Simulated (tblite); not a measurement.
# Geometry relaxation of C3H7O3Si (part 3 of 4)

Continued. System: C3H7O3Si, multiplicity 2. Method: GFN2-xTB geometry optimisation, gas phase (tblite 0.8.0). It belongs to a series of runs on one base structure; here: H removed from Si.

Geometry of the input (Å):
```
C  0.3488  -1.4949  0.0554
C  0.1142  -0.1523  0.6891
Si -1.6852  0.2025  0.6870
O  -2.2786  0.7039  -0.8591
C  0.8974  0.9039  -0.0110
O  0.2386  1.8420  -0.5196
O  2.2783  0.8733  -0.1385
H  0.4429  -1.3190  -1.0383
H  -0.5519  -2.1198  0.2593
H  1.2162  -2.0353  0.4010
H  0.4844  -0.2401  1.7573
H  -2.0281  1.2597  1.6762
H  -2.2286  -0.0396  -1.5074
H  2.7510  1.6152  -0.6332
```

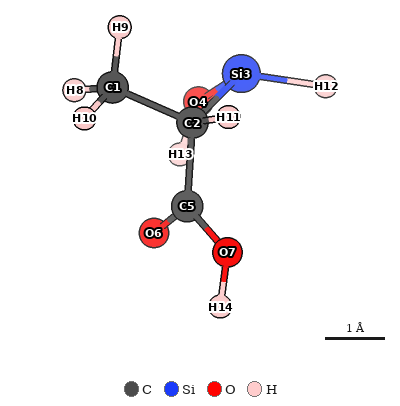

Fig. 1: The geometry at step 82 of the log (ball-and-stick view, seen at a tilt; atoms are numbered from 1 in the order of the input).

**Trajectory as extended XYZ, continued**
```
14
Properties=species:S:1:pos:R:3:forces:R:3 step=64 energy=-650.89129
C     0.3708   -1.6162    0.0316   -0.0520   0.1220  -0.0460
C     0.1108   -0.2496    0.6796   -0.0450  -0.0050   0.1200
Si   -1.7496    0.2659    0.7072    0.1010  -0.1090   0.0150
O    -2.3834    0.3885   -0.7741   -0.0560  -0.0360   0.1260
C     0.8057    0.7921   -0.1314    0.0470  -0.0910   0.0660
O     0.3206    1.3854   -1.0686    0.0760   0.0040  -0.0210
O     2.0584    1.0223    0.2919   -0.0770   0.0720  -0.0510
H    -0.0992   -1.6401   -0.9498    0.0310  -0.1300   0.0010
H    -0.0337   -2.4163    0.6476   -0.0750   0.0660  -0.0380
H     1.4417   -1.7880   -0.0861   -0.0430   0.0240  -0.0090
H     0.5550   -0.2483    1.6802   -0.0310   0.0000  -0.0820
H    -1.9333    1.4833    1.4966    0.0260   0.0060  -0.0360
H    -1.9618    0.9410   -1.4367    0.1050   0.0270  -0.0510
H     2.4972    1.6793   -0.2701   -0.0080   0.0500   0.0050
14
Properties=species:S:1:pos:R:3:forces:R:3 step=66 energy=-650.89657
C     0.3585   -1.6189    0.0386   -0.0200   0.0140  -0.0800
C     0.1142   -0.2491    0.6819   -0.0430  -0.0060  -0.0470
Si   -1.7430    0.2508    0.7030    0.0180   0.0000  -0.0150
O    -2.3715    0.4103   -0.7770   -0.0380  -0.0160   0.0900
C     0.8104    0.7846   -0.1414   -0.0640   0.0240   0.0010
O     0.3417    1.3578   -1.1005   -0.0100  -0.0900  -0.0100
O     2.0437    1.0544    0.3032    0.0970   0.0170   0.0680
H    -0.1126   -1.6578   -0.9422   -0.0060  -0.0390   0.0130
H    -0.0456   -2.4226    0.6534   -0.0210   0.1350  -0.0140
H     1.4259   -1.7873   -0.0919    0.0490  -0.0520   0.0200
H     0.5609   -0.2341    1.6794   -0.0130  -0.0490  -0.0530
H    -1.9184    1.4484    1.5226   -0.0150   0.0360  -0.0280
H    -1.9485    0.9569   -1.4469    0.0960  -0.0230   0.0500
H     2.4836    1.7064   -0.2643   -0.0310   0.0500   0.0030
14
Properties=species:S:1:pos:R:3:forces:R:3 step=69 energy=-650.90593
C     0.3604   -1.6267    0.0305    0.0630  -0.0700   0.0390
C     0.1089   -0.2548    0.6647    0.0870  -0.0190  -0.0680
Si   -1.7431    0.2490    0.7047   -0.0560   0.0670   0.0500
O    -2.3845    0.4706   -0.7602    0.0420   0.0160  -0.0330
C     0.8097    0.7675   -0.1627    0.0280   0.1900  -0.0360
O     0.3578    1.2954   -1.1581    0.1710  -0.1120   0.1510
O     2.0234    1.0869    0.3298   -0.2320   0.0080  -0.1290
H    -0.1202   -1.7026   -0.9409   -0.0220   0.0380  -0.0410
H    -0.0276   -2.4157    0.6705   -0.0390   0.0240   0.0090
H     1.4317   -1.7890   -0.1023   -0.0520  -0.0230   0.0080
H     0.5598   -0.2331    1.6590   -0.0160  -0.0670  -0.0070
H    -1.9275    1.4315    1.5489    0.0210  -0.0150  -0.0270
H    -1.9143    0.9809   -1.4305    0.0360  -0.0690   0.0840
H     2.4648    1.7396   -0.2354   -0.0310   0.0310   0.0010
14
Properties=species:S:1:pos:R:3:forces:R:3 step=71 energy=-650.91369
C     0.3546   -1.6398    0.0279    0.0030   0.0000   0.0430
C     0.1212   -0.2592    0.6523    0.0020   0.0130  -0.0390
Si   -1.7340    0.2449    0.7048   -0.0430   0.0090   0.0360
O    -2.3836    0.5231   -0.7467    0.0850  -0.0040  -0.0680
C     0.8222    0.7581   -0.1780   -0.0190   0.0700  -0.0390
O     0.3901    1.2369   -1.2046    0.0520   0.0090  -0.0120
O     2.0063    1.1301    0.3388   -0.1070   0.0580  -0.0110
H    -0.1296   -1.7310   -0.9427    0.0060   0.1030   0.0160
H    -0.0488   -2.4063    0.6827   -0.0030  -0.0620   0.0220
H     1.4225   -1.8122   -0.1038   -0.0140  -0.0690   0.0110
H     0.5660   -0.2283    1.6499    0.0040  -0.1120  -0.0380
H    -1.9453    1.3950    1.5794    0.0460   0.0450   0.0270
H    -1.8790    0.9919   -1.4221    0.0270  -0.0530   0.0610
H     2.4368    1.7962   -0.2202   -0.0400  -0.0070  -0.0090
14
Properties=species:S:1:pos:R:3:forces:R:3 step=73 energy=-650.92042
C     0.3429   -1.6566    0.0331   -0.0380   0.0730  -0.0090
C     0.1378   -0.2634    0.6395   -0.1080   0.0560  -0.0070
Si   -1.7234    0.2377    0.7018    0.0170  -0.0310   0.0200
O    -2.3676    0.5739   -0.7399    0.1280   0.0130  -0.1020
C     0.8338    0.7524   -0.1977   -0.0660  -0.0900  -0.0770
O     0.4335    1.1764   -1.2603   -0.0710   0.0370  -0.0700
O     1.9767    1.1889    0.3504    0.0290   0.1190   0.1190
H    -0.1477   -1.7425   -0.9364    0.0360   0.0750   0.0500
H    -0.0816   -2.4045    0.6985    0.0560  -0.0360  -0.0180
H     1.4058   -1.8497   -0.1037   -0.0060  -0.1000   0.0320
H     0.5792   -0.2213    1.6383    0.0210  -0.1250  -0.0550
H    -1.9494    1.3419    1.6253    0.0390   0.1010   0.0400
H    -1.8389    1.0034   -1.4243    0.0100  -0.0620   0.0940
H     2.3983    1.8630   -0.2065   -0.0450  -0.0300  -0.0180
14
Properties=species:S:1:pos:R:3:forces:R:3 step=75 energy=-650.93046
C     0.3229   -1.6769    0.0358   -0.0450  -0.0410  -0.0410
C     0.1523   -0.2687    0.6081    0.0000   0.0040   0.0230
Si   -1.7077    0.2235    0.7071    0.0080   0.0560  -0.0430
O    -2.3218    0.6553   -0.7237    0.1760   0.0500  -0.1540
C     0.8398    0.7408   -0.2412    0.0740   0.0150  -0.0460
O     0.5038    1.0776   -1.3597    0.0170  -0.0430   0.2710
O     1.8984    1.3001    0.3878   -0.2630  -0.0060  -0.1640
H    -0.1804   -1.7613   -0.9263    0.0760  -0.0180   0.0110
H    -0.1221   -2.3918    0.7270    0.0550  -0.0240  -0.0930
H     1.3783   -1.9203   -0.0964   -0.0750  -0.0010   0.0030
H     0.6072   -0.2296    1.5977    0.0340  -0.0130   0.0430
H    -1.9366    1.2651    1.6996    0.0170   0.1150   0.0190
H    -1.7561    1.0220   -1.4189   -0.0470  -0.1000   0.1810
H     2.3214    1.9636   -0.1788   -0.0250   0.0050  -0.0110
14
Properties=species:S:1:pos:R:3:forces:R:3 step=78 energy=-650.93792
C     0.3236   -1.6750    0.0309   -0.0130  -0.0100   0.0020
C     0.1470   -0.2703    0.6104    0.0100  -0.0260   0.0280
Si   -1.7115    0.2271    0.7127    0.0230   0.0770   0.0010
O    -2.3202    0.6366   -0.7263    0.0610  -0.0050  -0.0410
C     0.8349    0.7425   -0.2355   -0.0030  -0.0030   0.0190
O     0.4949    1.0936   -1.3464   -0.0730  -0.0580   0.0860
O     1.8939    1.2949    0.3866   -0.0710   0.0190  -0.0220
H    -0.1744   -1.7612   -0.9315    0.0410  -0.0120  -0.0360
H    -0.1151   -2.3935    0.7199    0.0150  -0.0600  -0.0690
H     1.3808   -1.9105   -0.0958   -0.0520  -0.0100  -0.0190
H     0.6045   -0.2444    1.5997    0.0280   0.0340   0.0310
H    -1.9308    1.2937    1.6849    0.0260   0.0670  -0.0050
H    -1.7529    1.0162   -1.4072    0.0450  -0.0350   0.0310
H     2.3247    1.9497   -0.1845   -0.0390   0.0230  -0.0070
14
Properties=species:S:1:pos:R:3:forces:R:3 step=80 energy=-650.94616
C     0.3156   -1.6858    0.0242   -0.0110   0.0590   0.0000
C     0.1490   -0.2807    0.6081   -0.0010  -0.0150   0.0550
Si   -1.7089    0.2372    0.7238    0.0250   0.1460  -0.0010
O    -2.3043    0.6347   -0.7279    0.1420   0.0030   0.0790
C     0.8316    0.7368   -0.2367   -0.0810   0.0850  -0.1290
O     0.5024    1.0689   -1.3603   -0.0390  -0.1380   0.2590
O     1.8590    1.3342    0.3972   -0.0280  -0.0320  -0.0190
H    -0.1743   -1.7755   -0.9408   -0.0200   0.0230  -0.0430
H    -0.1212   -2.4035    0.7129   -0.0170  -0.0840  -0.0470
H     1.3708   -1.9187   -0.1020    0.0390  -0.0470  -0.0160
H     0.6121   -0.2676    1.5965    0.0080   0.0780  -0.0150
H    -1.9229    1.3246    1.6862    0.0610  -0.0490  -0.0970
H    -1.7043    1.0172   -1.3794    0.0080  -0.0440  -0.0440
H     2.2948    1.9778   -0.1840   -0.0850   0.0140   0.0170
14
Properties=species:S:1:pos:R:3:forces:R:3 step=82 energy=-650.95971
C     0.2968   -1.6979    0.0179    0.0050   0.0290  -0.0400
C     0.1608   -0.2949    0.6145    0.0220  -0.0350   0.1020
Si   -1.6882    0.2597    0.7398    0.0270   0.0370  -0.0090
O    -2.2487    0.6074   -0.7376    0.0470   0.0480   0.2040
C     0.8206    0.7339   -0.2297   -0.0780  -0.0100  -0.0670
O     0.5011    1.0319   -1.3648   -0.0710  -0.0760   0.0740
O     1.7999    1.3976    0.4124    0.0580  -0.0580   0.0310
H    -0.1813   -1.7702   -0.9547   -0.0860   0.0490  -0.0010
H    -0.1491   -2.4209    0.6952   -0.0810  -0.0320  -0.0440
H     1.3432   -1.9600   -0.1101    0.1420   0.0040  -0.0020
H     0.6415   -0.2904    1.5938   -0.0160   0.0730   0.0100
H    -1.8990    1.3638    1.6832    0.0740  -0.0430  -0.1180
H    -1.6282    1.0133   -1.3536    0.0470  -0.0430  -0.1760
H     2.2299    2.0262   -0.1885   -0.0900   0.0570   0.0360
14
Properties=species:S:1:pos:R:3:forces:R:3 step=84 energy=-650.97030
C     0.2815   -1.7050    0.0144    0.0380  -0.0390  -0.0020
C     0.1782   -0.3041    0.6253    0.0090  -0.0560   0.0600
Si   -1.6584    0.2760    0.7460   -0.0160  -0.1580   0.0290
O    -2.1984    0.6001   -0.7391   -0.0110   0.1420   0.0600
C     0.8101    0.7340   -0.2212    0.0480  -0.2520   0.0980
O     0.5008    0.9950   -1.3638   -0.1740   0.0800  -0.3510
O     1.7543    1.4421    0.4195    0.1450   0.0440   0.1400
H    -0.1887   -1.7475   -0.9663   -0.0510   0.0670   0.0650
H    -0.1943   -2.4310    0.6717   -0.0790   0.0620  -0.0560
H     1.3187   -2.0111   -0.1071    0.1070   0.0960   0.0040
H     0.6701   -0.2786    1.5958   -0.0050  -0.0780   0.0750
H    -1.8663    1.3626    1.6956    0.0500   0.1080  -0.0510
H    -1.5717    0.9901   -1.3642    0.0070  -0.0900  -0.1020
H     2.1633    2.0770   -0.1886   -0.0690   0.0740   0.0300
14
Properties=species:S:1:pos:R:3:forces:R:3 step=86 energy=-650.98238
C     0.2752   -1.7165    0.0075    0.0430   0.0170   0.0600
C     0.1881   -0.3160    0.6225    0.0170   0.0180  -0.0090
Si   -1.6448    0.2768    0.7562   -0.0200  -0.0830   0.0170
O    -2.1751    0.6452   -0.7224    0.2080   0.1920  -0.1700
C     0.8059    0.7238   -0.2310    0.1580  -0.1090   0.0800
O     0.5164    0.9474   -1.3902   -0.0710   0.0730  -0.0710
O     1.7059    1.4872    0.4296   -0.0730  -0.0880  -0.0880
H    -0.1872   -1.7473   -0.9772   -0.0020   0.0900   0.0410
H    -0.2323   -2.4305    0.6524   -0.0300   0.0070  -0.0160
H     1.3108   -2.0377   -0.0972    0.0360   0.0720  -0.0060
H     0.6823   -0.2764    1.5915   -0.0020  -0.1480   0.0500
H    -1.8367    1.3536    1.7214    0.0430   0.0920  -0.0590
H    -1.5146    0.9581   -1.3699   -0.2120  -0.1630   0.1370
H     2.1054    2.1319   -0.1752   -0.0950   0.0300   0.0350
14
Properties=species:S:1:pos:R:3:forces:R:3 step=89 energy=-651.00489
C     0.2784   -1.7239   -0.0053   -0.0390   0.0490   0.0070
C     0.1945   -0.3398    0.6374   -0.0410   0.0040   0.0310
Si   -1.6275    0.2997    0.7850    0.0110   0.0640   0.0080
O    -2.1301    0.6739   -0.7015    0.0070   0.0190  -0.0910
C     0.7916    0.7039   -0.2192   -0.0650   0.0390  -0.0420
O     0.4803    0.9217   -1.3781    0.0520  -0.0450  -0.0230
O     1.6490    1.5097    0.4331    0.1250   0.0060   0.0400
H    -0.1549   -1.7079   -1.0033    0.0720   0.0560  -0.0230
H    -0.2789   -2.4475    0.5839    0.0660  -0.0340   0.0670
H     1.3194   -2.0436   -0.0795   -0.1050  -0.0150  -0.0130
H     0.6855   -0.3193    1.6079    0.0570  -0.0860   0.0200
H    -1.7744    1.4365    1.6991    0.0560  -0.0530  -0.0940
H    -1.4445    0.8610   -1.3687   -0.1080  -0.0270   0.0830
H     2.0109    2.1752   -0.1729   -0.0880   0.0220   0.0300
14
Properties=species:S:1:pos:R:3:forces:R:3 step=91 energy=-651.00904
C     0.2741   -1.7235   -0.0058   -0.0620  -0.0290  -0.0300
C     0.1960   -0.3436    0.6426   -0.0010  -0.0240   0.0650
Si   -1.6185    0.3156    0.7897   -0.0080  -0.0290  -0.0320
O    -2.1180    0.6679   -0.7034   -0.0810   0.0000   0.0150
C     0.7913    0.7009   -0.2132   -0.0380   0.0470  -0.0080
O     0.4795    0.9152   -1.3736    0.0630  -0.0490  -0.0080
O     1.6425    1.5176    0.4364    0.0440  -0.0200  -0.0040
H    -0.1458   -1.6908   -1.0087    0.0210   0.0140  -0.0270
H    -0.2877   -2.4552    0.5727    0.0580   0.0430   0.0210
H     1.3114   -2.0530   -0.0797   -0.0630   0.0100   0.0090
H     0.6876   -0.3385    1.6123    0.0680  -0.0220   0.0320
H    -1.7594    1.4573    1.6920    0.0550   0.0030  -0.0610
H    -1.4270    0.8386   -1.3656   -0.0320   0.0100  -0.0170
H     1.9733    2.1912   -0.1777   -0.0250   0.0470   0.0440
14
Properties=species:S:1:pos:R:3:forces:R:3 step=93 energy=-651.01268
C     0.2675   -1.7217   -0.0078    0.0010  -0.0290   0.0130
C     0.1976   -0.3456    0.6506    0.0410   0.0140  -0.0220
Si   -1.6161    0.3173    0.7881   -0.0070  -0.0500  -0.0550
O    -2.1204    0.6681   -0.7050    0.0220  -0.0080  -0.0060
C     0.7927    0.6987   -0.2091    0.0320   0.0070   0.0110
O     0.4858    0.9031   -1.3731    0.0400  -0.0240   0.0650
O     1.6476    1.5174    0.4366   -0.0750  -0.0290  -0.0320
H    -0.1426   -1.6811   -1.0148   -0.0360  -0.0020   0.0310
H    -0.2887   -2.4537    0.5752   -0.0020   0.0360  -0.0380
H     1.3017   -2.0567   -0.0827    0.0090   0.0130   0.0120
H     0.6957   -0.3463    1.6190    0.0130  -0.0120  -0.0220
H    -1.7455    1.4620    1.6828    0.0360   0.0530  -0.0190
H    -1.4257    0.8304   -1.3685   -0.0940   0.0010   0.0290
H     1.9498    2.2075   -0.1735    0.0200   0.0300   0.0350
14
Properties=species:S:1:pos:R:3:forces:R:3 step=95 energy=-651.01449
C     0.2669   -1.7204   -0.0078    0.0470   0.0040   0.0070
C     0.1983   -0.3464    0.6545    0.0220   0.0030  -0.0540
Si   -1.6185    0.3093    0.7863    0.0190   0.0270   0.0050
O    -2.1246    0.6636   -0.7045   -0.0380  -0.0290   0.0070
C     0.7912    0.6976   -0.2071    0.0420  -0.0040  -0.0190
O     0.4841    0.9018   -1.3706    0.0210  -0.0200   0.0560
O     1.6500    1.5107    0.4362   -0.0370   0.0220   0.0290
H    -0.1478   -1.6763   -1.0129   -0.0280  -0.0180   0.0360
H    -0.2833   -2.4528    0.5773   -0.0330  -0.0050  -0.0250
H     1.3023   -2.0505   -0.0853    0.0070  -0.0050  -0.0090
H     0.7022   -0.3500    1.6199   -0.0150   0.0010  -0.0210
H    -1.7374    1.4691    1.6665    0.0250   0.0160  -0.0140
H    -1.4363    0.8358   -1.3688   -0.0410   0.0010  -0.0150
H     1.9521    2.2081   -0.1659    0.0090   0.0080   0.0170
14
Properties=species:S:1:pos:R:3:forces:R:3 step=97 energy=-651.01664
C     0.2655   -1.7225   -0.0084    0.0070  -0.0080  -0.0300
C     0.2037   -0.3517    0.6567   -0.0050  -0.0180  -0.0200
Si   -1.6117    0.3085    0.7867    0.0300   0.0730   0.0430
O    -2.1209    0.6485   -0.7056   -0.0450  -0.0190   0.0010
C     0.7896    0.6943   -0.2036    0.0710   0.0190  -0.0380
O     0.4888    0.8908   -1.3697    0.0170   0.0030   0.0330
O     1.6324    1.5201    0.4449   -0.0090   0.0540   0.0260
H    -0.1617   -1.6691   -1.0078    0.0190  -0.0380   0.0090
H    -0.2867   -2.4571    0.5721   -0.0080  -0.0030   0.0050
H     1.3004   -2.0527   -0.0931   -0.0150  -0.0220  -0.0290
H     0.7133   -0.3583    1.6179   -0.0220   0.0130   0.0200
H    -1.7124    1.4868    1.6474    0.0140  -0.0110  -0.0120
H    -1.4342    0.8398   -1.3661   -0.0410  -0.0200  -0.0330
H     1.9331    2.2221   -0.1536   -0.0110  -0.0240   0.0240
14
Properties=species:S:1:pos:R:3:forces:R:3 step=100 energy=-651.02041
C     0.2618   -1.7267   -0.0139   -0.0460  -0.0250  -0.0040
C     0.2155   -0.3615    0.6594    0.0070  -0.0040   0.0220
Si   -1.5898    0.3257    0.7871    0.0010  -0.0140  -0.0120
O    -2.1201    0.6180   -0.7099    0.0630   0.0250   0.0340
C     0.7996    0.6880   -0.1950    0.0040   0.0150  -0.0050
O     0.5124    0.8738   -1.3663    0.0210   0.0230   0.0190
O     1.6036    1.5418    0.4677   -0.0380   0.0330  -0.0140
H    -0.1784   -1.6619   -1.0055    0.0370  -0.0250  -0.0570
H    -0.2986   -2.4593    0.5614    0.0330  -0.0170   0.0380
H     1.2927   -2.0642   -0.1117   -0.0250  -0.0380  -0.0210
H     0.7224   -0.3714    1.6228   -0.0240  -0.0050  -0.0070
H    -1.6596    1.5179    1.6256   -0.0030   0.0460   0.0040
H    -1.4374    0.8274   -1.3708   -0.0900  -0.0470  -0.0210
H     1.8750    2.2519   -0.1333    0.0590   0.0330   0.0240
```

Timing: the GFN2-xTB geometry optimisation behind this (14 atoms in its input) took 0.78 s of wall time on one thread of Arm Neoverse V1, with a peak memory of 0.17 GiB. The host was shared with other jobs.
